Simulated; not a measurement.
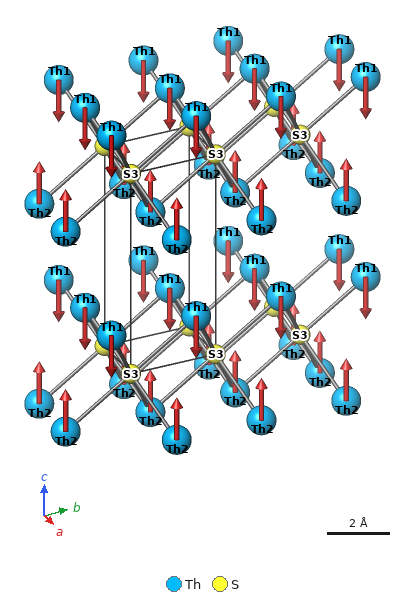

This is a relaxation of a crystal of Th2S (built on the antiCdI2 type) (coarse preliminary run). The starting structure is drawn; red arrows show the displacements (the part carried along by the change of the cell is left out), 50 times their true length.

Style: ball-and-stick. Shown: the cell of the calculation, repeated 1 × 2 × 1 with one cell outlined, slightly off an axis.

Case: volume 27.954 Å^3/atom.

Computed with DFT PBEsol, scalar-relativistic, plane waves, PAW. Settings: plane-wave cutoff 420 eV; k-point mesh 6 × 6 × 4; occupations gaussian; smearing width 0.05 eV; no spin polarisation; cell relaxed at fixed volume; force threshold 0.04 eV/Å; at most 40 steps.

> Describe the change and its energy.

The largest moves relative to the cell, 0.029 Å, are those of Th1 and Th2. Th1 goes along −c. S stays in place. The drawn cell changes at constant volume: a = b 3.791 → 3.832 Å (+1.1 %), c 6.737 → 6.593 Å (−2.1 %). Near-neighbour distances that change, for instance: Th1–S3 2.846 → 2.822 Å. Bond angles that change, for instance: S3–Th1–S3 83.5° → 85.5°, Th1–S3–Th1 83.5° → 85.5°, Th1–S3–Th2 96.5° → 94.5°. The space group stays P-3m1 (No. 164). Over 2 accepted moves (4 points after the start) the energy falls by 4.3 meV per atom. The largest force component goes from 0.23 to 0.0034 eV/Å. Pressure: −1.08 GPa at the start and −0.08 GPa at the end. The line search rejected the trial step at point 1 of the run. At 1 point the geometry stayed and the basis and grid were re-selected for the new cell (energy shift of less than 0.05 meV per atom at most each time).

Cost: the PBEsol fixed-volume relaxation behind this (3 atoms in its input) took 4.3 s of wall time on 4 threads (processor not recorded). The program was a development build.
